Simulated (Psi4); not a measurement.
## Single-point calculation, with input and output: CH3FSi

System: CH3FSi, multiplicity 3, SMILES F[C][SiH3].
Method: PBE/def2-SVP, UKS (Psi4 1.11).

The geometry comes from this level: GFN2-xTB.

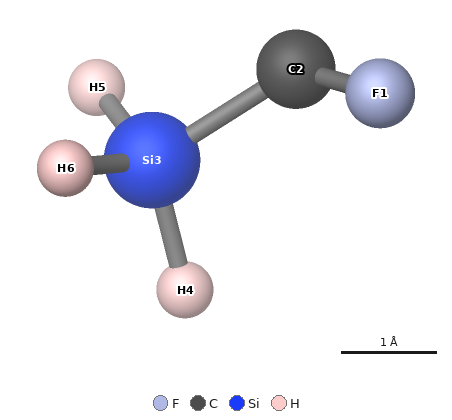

*The input geometry (ball-and-stick view, seen at a tilt; atoms are numbered from 1 in the order of the input).*

Bond lengths as drawn: C–F 1.32 Å, C–Si 1.84 Å and H–Si 1.46 to 1.47 Å.

Input (input.in)
```
memory 1600 mb

molecule molecule1 {
  0 3
  F      0.42346873    -3.72740919     2.24391749
  C      1.35459348    -2.00624664     0.70394188
  Si    -0.17547997     0.88495874    -0.49981366
  H     -2.44967087     0.26246406    -1.96641121
  H      1.76430500     2.03540511    -2.07627989
  H     -0.91719747     2.55082791     1.59462649
  units au
  symmetry c1
}

set basis def2-SVP
set reference uks
set puream true
set e_convergence 1e-09
set d_convergence 1e-08
set scf_type pk
set dft_radial_points 99
set dft_spherical_points 590
set maxiter 200

E, wfn = energy('pbe', return_wfn=True)
oeprop(wfn, 'MULLIKEN_CHARGES', 'DIPOLE', 'QUADRUPOLE', title='PBE')
```

Machine: 1 thread of Intel Xeon (Sapphire Rapids), 64 GiB of memory available, shared host.

Run as:
```bash
psi4 -n 1 input.in input.out
```

Output
```
Psi4 1.11 release

   => Loading Basis Set <=

    Name: DEF2-SVP
    Role: ORBITAL
    Keyword: BASIS

         ---------------------------------------------------------
                                   SCF
                              UKS Reference
                        1 Threads,   1525 MiB Core
         ---------------------------------------------------------

  ==> Geometry <==

    Molecular point group: c1
    Full point group: C1

    Geometry (in Bohr), charge = 0, multiplicity = 3:

       Center              X                  Y                   Z               Mass
    ------------   -----------------  -----------------  -----------------  -----------------
         F            0.136755819975    -2.675054737447     1.685395741514    18.998403162730
         C            1.067880569975    -0.953892187447     0.145420131514    12.000000000000
         SI          -0.462192880025     1.937313192553    -1.058335408486    27.976926534650
         H           -2.736383780025     1.314818512553    -2.524932958486     1.007825032230
         H            1.477592089975     3.087759562553    -2.634801638486     1.007825032230
         H           -1.203910380025     3.603182362553     1.036104741514     1.007825032230

  Running in c1 symmetry.

  Rotational constants: A =      1.70313  B =      0.15740  C =      0.15149 [cm^-1]
  Rotational constants: A =  51058.43577  B =   4718.80668  C =   4541.60889 [MHz]
  Nuclear repulsion =   92.501436479673202

  Charge       = 0
  Multiplicity = 3
  Electrons    = 32
  Nalpha       = 17
  Nbeta        = 15

  ==> Algorithm <==

  SCF Algorithm Type is PK.
  DIIS enabled.
  MOM disabled.
  Fractional occupation disabled.
  Guess Type is SAD.
  Energy threshold   = 1.00e-09
  Density threshold  = 1.00e-08
  Integral threshold = 1.00e-12

  ==> Primary Basis <==

  Basis Set: DEF2-SVP
    Blend: DEF2-SVP
    Number of shells: 29
    Number of basis functions: 61
    Number of Cartesian functions: 64
    Spherical Harmonics?: true
    Max angular momentum: 2

  ==> DFT Potential <==

   => LibXC <=

    Version 7.1.2

   => Composite Functional: PBE <=

    PBE GGA Exchange-Correlation Functional

    Deriv               =              1
    GGA                 =           TRUE
    Meta                =          FALSE

    Exchange Hybrid     =          FALSE
    MP2 Hybrid          =          FALSE

   => Exchange Functionals <=

    1.0000     XC_GGA_X_PBE

   => Correlation Functionals <=

    1.0000     XC_GGA_C_PBE

   => LibXC Density Thresholds  <==

    XC_GGA_C_PBE:  1.00E-12
    XC_GGA_X_PBE:  1.00E-15

   => Molecular Quadrature <=

    Radial Scheme          =       TREUTLER
    Pruning Scheme         =           NONE
    Nuclear Scheme         =       TREUTLER

    Blocking Scheme        =         OCTREE
    BS radius alpha        =              1
    Pruning alpha          =              1
    Radial Points          =             99
    Spherical Points       =            590
    Total Points           =         335518
    Total Blocks           =           2432
    Max Points             =            256
    Max Functions          =             60
    Weights Tolerance      =       1.00E-15

  ==> Integral Setup <==

  Using in-core PK algorithm.
   Calculation information:
      Number of atoms:                   6
      Number of AO shells:              29
      Number of primitives:             57
      Number of atomic orbitals:        64
      Number of basis functions:        61

      Integral cutoff                 1.00e-12
      Number of threads:                 1

  Performing in-core PK
  Using 3577772 doubles for integral storage.
  We computed 89172 shell quartets total.
  Whereas there are 94830 unique shell quartets.

  ==> DiskJK: Disk-Based J/K Matrices <==

    J tasked:                  Yes
    K tasked:                   No
    wK tasked:                  No
    Memory [MiB]:              658
    Schwarz Cutoff:          1E-12

  Cached 100.0% of DFT collocation blocks in 0.474 [GiB].

  Minimum eigenvalue in the overlap matrix is 7.7287755921E-03.
  Reciprocal condition number of the overlap matrix is 1.7929772249E-03.
    Using symmetric orthogonalization.

  ==> Pre-Iterations <==

  SCF Guess: Superposition of Atomic Densities via on-the-fly atomic UHF (no occupation information).

   -------------------------
    Irrep   Nso     Nmo
   -------------------------
     A         61      61
   -------------------------
    Total      61      61
   -------------------------

  ==> Iterations <==

                        Total Energy        Delta E     RMS |[F,P]|

   @UKS iter SAD:  -428.26770628058171   -4.28268e+02   0.00000e+00
   @UKS iter   1:  -428.49477221339009   -2.27066e-01   6.22060e-03 DIIS/ADIIS
   @UKS iter   2:  -428.44697337670459    4.77988e-02   8.73656e-03 DIIS/ADIIS
   @UKS iter   3:  -428.58726945277562   -1.40296e-01   2.51529e-03 DIIS/ADIIS
   @UKS iter   4:  -428.59495670037938   -7.68725e-03   6.50643e-04 DIIS/ADIIS
   @UKS iter   5:  -428.59551856338902   -5.61863e-04   1.71351e-04 DIIS/ADIIS
   @UKS iter   6:  -428.59560064167903   -8.20783e-05   6.34874e-05 DIIS
   @UKS iter   7:  -428.59561038326859   -9.74159e-06   1.04444e-05 DIIS
   @UKS iter   8:  -428.59561065714189   -2.73873e-07   2.44323e-06 DIIS
   @UKS iter   9:  -428.59561067257505   -1.54332e-08   5.51263e-07 DIIS
   @UKS iter  10:  -428.59561067334022   -7.65169e-10   1.66091e-07 DIIS
   @UKS iter  11:  -428.59561067342628   -8.60609e-11   4.07235e-08 DIIS
   @UKS iter  12:  -428.59561067343162   -5.34328e-12   6.29308e-09 DIIS
  Energy and wave function converged.

  ==> Post-Iterations <==

   Electrons on quadrature grid:
      Nalpha   =   16.9999999952 ; deviation = -4.847e-09
      Nbeta    =   15.0000000087 ; deviation = 8.728e-09
      Ntotal   =   32.0000000039 ; deviation = 3.881e-09

   @Spin Contamination Metric:   4.375942185E-03
   @S^2 Expected:                2.000000000E+00
   @S^2 Observed:                2.004375942E+00
   @S   Expected:                1.000000000E+00
   @S   Observed:                1.000000000E+00

    Orbital Energies [Eh]
    ---------------------

    Alpha Occupied:

       1A    -65.411228     2A    -24.315885     3A     -9.987692
       4A     -5.069440     5A     -3.484940     6A     -3.482787
       7A     -3.482660     8A     -1.145607     9A     -0.608216
      10A     -0.516872    11A     -0.437057    12A     -0.436733
      13A     -0.400087    14A     -0.326839    15A     -0.326164
      16A     -0.212693    17A     -0.177600

    Alpha Virtual:

      18A      0.005506    19A      0.013284    20A      0.047686
      21A      0.073736    22A      0.112189    23A      0.193685
      24A      0.274083    25A      0.275587    26A      0.365895
      27A      0.367867    28A      0.396964    29A      0.423442
      30A      0.453791    31A      0.475727    32A      0.513397
      33A      0.523040    34A      0.538612    35A      0.628289
      36A      0.816456    37A      0.837173    38A      0.848573
      39A      1.058367    40A      1.118617    41A      1.178865
      42A      1.292976    43A      1.376592    44A      1.411002
      45A      1.563037    46A      1.572236    47A      1.588529
      48A      1.644152    49A      1.647698    50A      1.693953
      51A      1.732922    52A      1.859948    53A      1.996894
      54A      2.001714    55A      2.118802    56A      2.152758
      57A      2.928673    58A      2.930272    59A      3.189308
      60A      3.207162    61A      3.680822

    Beta Occupied:

       1A    -65.410895     2A    -24.308339     3A     -9.962765
       4A     -5.068988     5A     -3.483948     6A     -3.482463
       7A     -3.482400     8A     -1.130175     9A     -0.573026
      10A     -0.505593    11A     -0.412672    12A     -0.408578
      13A     -0.367793    14A     -0.322310    15A     -0.319104

    Beta Virtual:

      16A     -0.121456    17A     -0.095878    18A      0.013597
      19A      0.028070    20A      0.066492    21A      0.089207
      22A      0.130725    23A      0.206963    24A      0.275905
      25A      0.280102    26A      0.398354    27A      0.398622
      28A      0.437106    29A      0.450340    30A      0.475125
      31A      0.483673    32A      0.523008    33A      0.562716
      34A      0.566643    35A      0.657106    36A      0.837056
      37A      0.846414    38A      0.854748    39A      1.068008
      40A      1.138498    41A      1.199410    42A      1.298631
      43A      1.400909    44A      1.424432    45A      1.571916
      46A      1.630150    47A      1.635861    48A      1.659586
      49A      1.681233    50A      1.753695    51A      1.809338
      52A      1.890795    53A      2.042250    54A      2.046347
      55A      2.128996    56A      2.163453    57A      2.947829
      58A      2.949503    59A      3.211413    60A      3.228382
      61A      3.695965

    Final Occupation by Irrep:
              A
    DOCC [    15 ]
    SOCC [     2 ]
    NA   [    17 ]
    NB   [    15 ]

  @UKS Final Energy:  -428.59561067343162

   => Energetics <=

    Nuclear Repulsion Energy =             92.5014364796732025
    One-Electron Energy =                -776.4540219433290531
    Two-Electron Energy =                 292.8779902080627267
    DFT Exchange-Correlation Energy =     -37.5210154178384769
    Empirical Dispersion Energy =           0.0000000000000000
    VV10 Nonlocal Energy =                  0.0000000000000000
    Total Energy =                       -428.5956106734316222

  UHF NO Occupations:
  HONO-2 :   15  A 1.9986663
  HONO-1 :   16  A 1.0000000
  HONO-0 :   17  A 1.0000000
  LUNO+0 :   18  A 0.0013337
  LUNO+1 :   19  A 0.0003459
  LUNO+2 :   20  A 0.0002730
  LUNO+3 :   21  A 0.0001526

Computation Completed

Properties will be evaluated at   0.000000,   0.000000,   0.000000 [a0]

Properties computed using the SCF density matrix

 Multipole Moments:

 ------------------------------------------------------------------------------------
     Multipole            Electronic (a.u.)      Nuclear  (a.u.)        Total (a.u.)
 ------------------------------------------------------------------------------------

 L = 1.  Multiply by 2.5417464519 to convert [e a0] to [Debye]
 Dipole X            :          1.1220802           -1.2953166           -0.1732364
 Dipole Y            :         -5.0558299            5.3292994            0.2734695
 Dipole Z            :          2.7980564           -2.8992431           -0.1011867
 Magnitude           :                                                    0.3391683

 ------------------------------------------------------------------------------------

	total time  =         11 seconds =       0.18 minutes

Properties will be evaluated at   0.000000,   0.000000,   0.000000 [a0]

Properties computed using the PBE density matrix

 Multipole Moments:

 ------------------------------------------------------------------------------------
     Multipole            Electronic (a.u.)      Nuclear  (a.u.)        Total (a.u.)
 ------------------------------------------------------------------------------------

 L = 1.  Multiply by 2.5417464519 to convert [e a0] to [Debye]
 Dipole X            :          1.1220802           -1.2953166           -0.1732364
 Dipole Y            :         -5.0558299            5.3292994            0.2734695
 Dipole Z            :          2.7980564           -2.8992431           -0.1011867
 Magnitude           :                                                    0.3391683

 L = 2.  Multiply by 1.3450342976 to convert [e a0^2] to [Debye ang]
 Quadrupole XX       :        -40.4655095           21.1217193          -19.3437902
 Quadrupole XY       :         25.3353528          -25.3134020            0.0219507
 Quadrupole XZ       :        -11.6050542           11.6229546            0.0179004
 Quadrupole YY       :       -165.6335598          146.6532061          -18.9803537
 Quadrupole YZ       :         77.6406326          -77.8357918           -0.1951592
 Quadrupole ZZ       :        -74.9170419           55.7639242          -19.1531177
 Traceless XX        :         53.2065276          -53.3912306           -0.1847030
 Traceless YY        :        -71.9615227           72.1402563            0.1787335
 Traceless ZZ        :         18.7549952          -18.7490257            0.0059695

 ------------------------------------------------------------------------------------
  Mulliken Charges: (a.u.)
   Center  Symbol    Alpha    Beta     Spin     Total
       1     F     4.63811  4.46293  0.17518 -0.10103
       2     C     3.84323  2.20093  1.64230 -0.04415
       3    SI     6.90428  6.82463  0.07965  0.27109
       4     H     0.54878  0.49445  0.05432 -0.04323
       5     H     0.51700  0.52250 -0.00551 -0.03950
       6     H     0.54861  0.49456  0.05405 -0.04317

   Total alpha = 17.00000, Total beta = 15.00000, Total charge = -0.00000

    Psi4 run time: 0:00:11.36
```

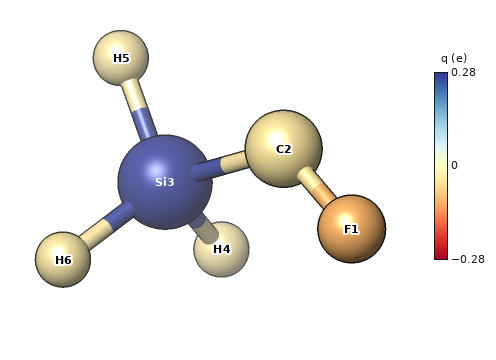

*Mulliken charges, as the colour of each atom (ball-and-stick view, seen at a tilt; atoms are numbered from 1 in the order of the input).*

By element: F −0.10, C −0.04, Si +0.27 and H −0.04 e.

Results in brief

- outcome: converged
- total energy: −428.595611 hartree
- basis functions: 61
- ⟨S²⟩: 2.004
- dipole moment: 0.86 D
- wall time: 13 s
- peak memory: 0.73 GiB
